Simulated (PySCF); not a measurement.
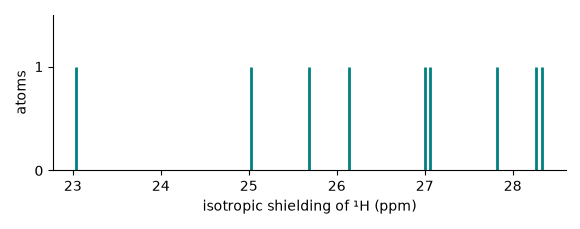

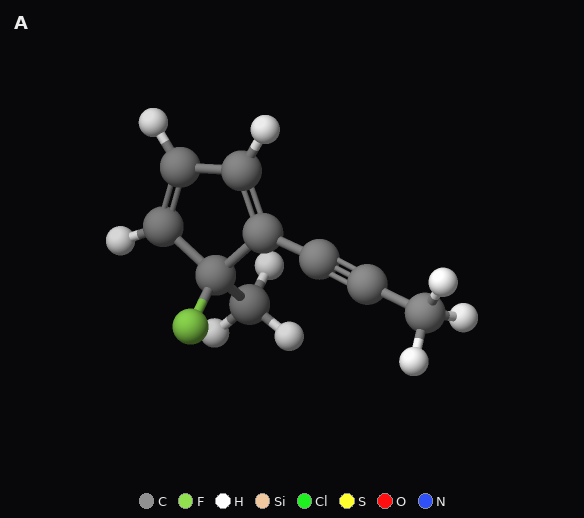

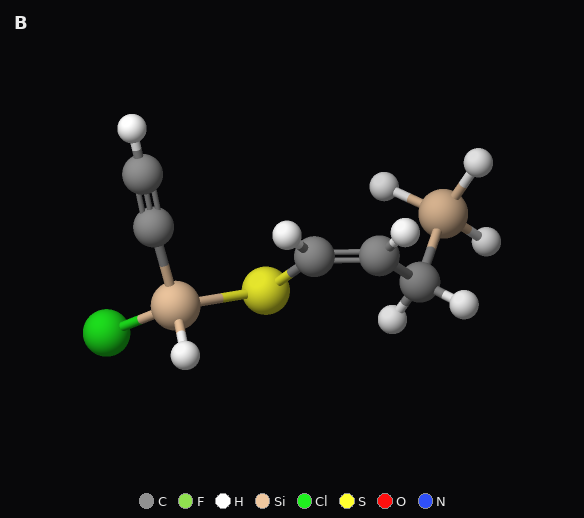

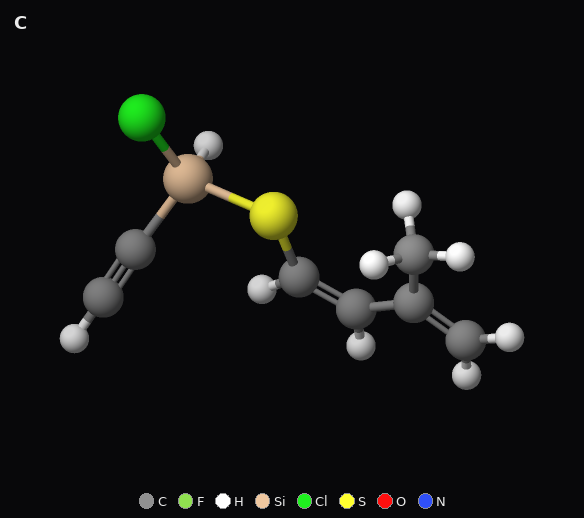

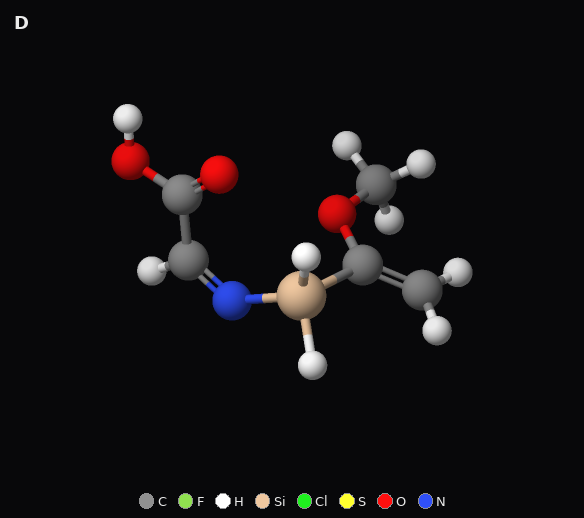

The sticks are computed shieldings of one of the molecules, for one fixed geometry (GFN2-xTB) with near-equal lines merged to their mean. Low shielding means a high chemical shift. Method: GIAO PBE0/pcSseg-1 NMR shielding, non-relativistic, gas phase (PySCF 2.14.0).

> Which molecule gives this pattern?

D, `C=C(OC)[SiH2]/N=C\C(=O)O`. Its 9 H atoms give lines at 23.04, 25.03, 25.68, 26.14, 27.00, 27.06, 27.82, 28.26, 28.34 ppm.

The geometry is semi-empirical. Around Si such bond lengths and angles can be off by a tenth of an ångström or more and by several degrees, and values that hang on the shape move with them.

Run times: 4 timed runs behind this (PBE0/pcSseg-1 NMR shielding; inputs of 18 to 19 atoms) needed 35 to 63 s of wall time each, on one thread of Arm Neoverse V2. The hosts were shared with other jobs.
